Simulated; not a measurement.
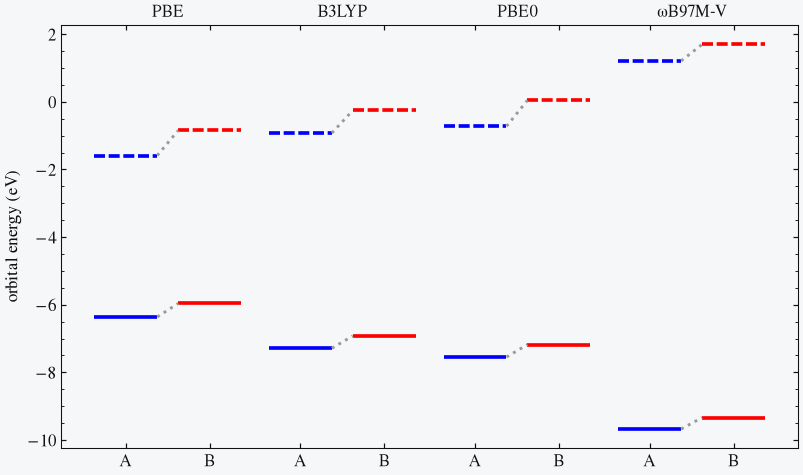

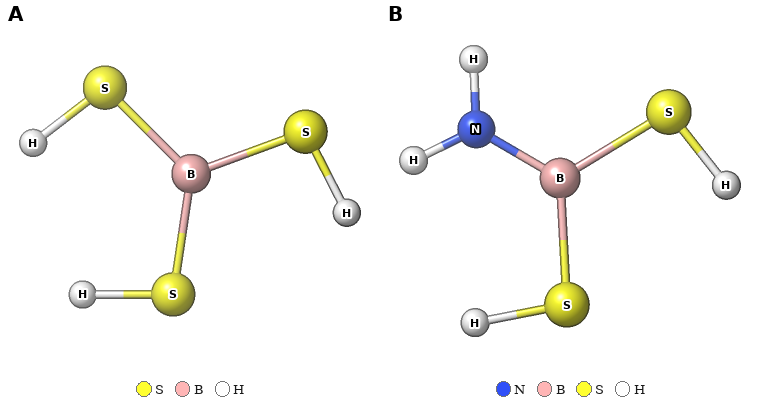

One change: A, BH₃S₃ (SMILES SB(S)S), becomes B, BNH₄S₂ (SMILES NB(S)S). SH on B is replaced by NH₂. HOMO (solid) and LUMO (dashed) computed in def2-TZVPP at PBE0-D4/def2-TZVP geometries, both minima by their frequencies, gas phase. Empty levels above zero depend strongly on the basis.

Question: What does the change do to HOMO and LUMO?

Answer: PBE: the HOMO rises by 0.40 eV, the LUMO rises by 0.74 eV, and the separation goes from 4.77 to 5.12 eV. B3LYP: the HOMO rises by 0.37 eV, the LUMO rises by 0.67 eV, and the separation goes from 6.37 to 6.67 eV. PBE0: the HOMO rises by 0.37 eV, the LUMO rises by 0.77 eV, and the separation goes from 6.82 to 7.22 eV. ωB97M-V: the HOMO rises by 0.34 eV, the LUMO rises by 0.49 eV, and the separation goes from 10.89 to 11.04 eV.

Question: Do the functionals agree on the effect?

Answer: They agree on the direction for both levels; the HOMO shift lies between 0.34 and 0.40 eV and the LUMO shift between 0.49 and 0.77 eV, while the separations themselves differ by up to 6.1 eV between functionals.
